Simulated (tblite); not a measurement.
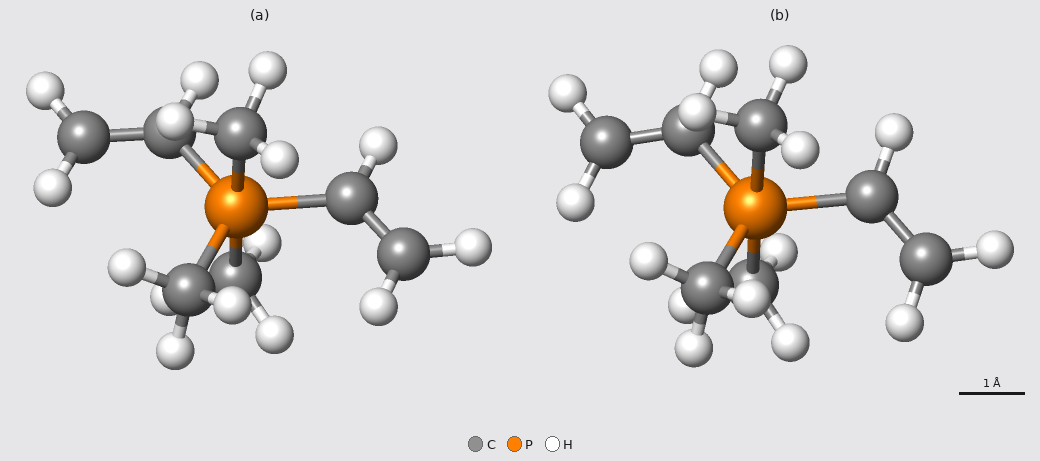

The structure of C₇H₁₅P before (left) and after (right) a relaxation, at one scale.

The picture is a ball-and-stick view, seen from a free direction.

All numbers below come from GFN2-xTB geometry optimisation, gas phase (tblite). 

> Summarise the run.

The largest moves after the best rigid fit, 0.66 Å, are those of H atoms. By element the largest moves are H 0.66 Å, C 0.27 Å, P 0.07 Å. Some distances before and after: C–P 1.841 → 1.976 Å, C–P 1.844 → 1.946 Å, C–P 1.785 → 1.828 Å, C–H 1.121 → 1.092 Å. Among the angles between lasting bonds that change: P–C–H 118.7° → 114.9°, H–C–H 106.6° → 110.1°, P–C–H 118.5° → 115.0°. Groups turn about C–P by about 20°, C–P by about 20°. The energy falls by 9.84 kcal/mol in 102 geometry steps.

The GFN2-xTB geometry optimisation behind this (23 atoms in its input) took 0.76 s of wall time on one thread of Intel Xeon 6975P-C, with a peak memory of 0.18 GiB. The host was shared, so the time is rough.
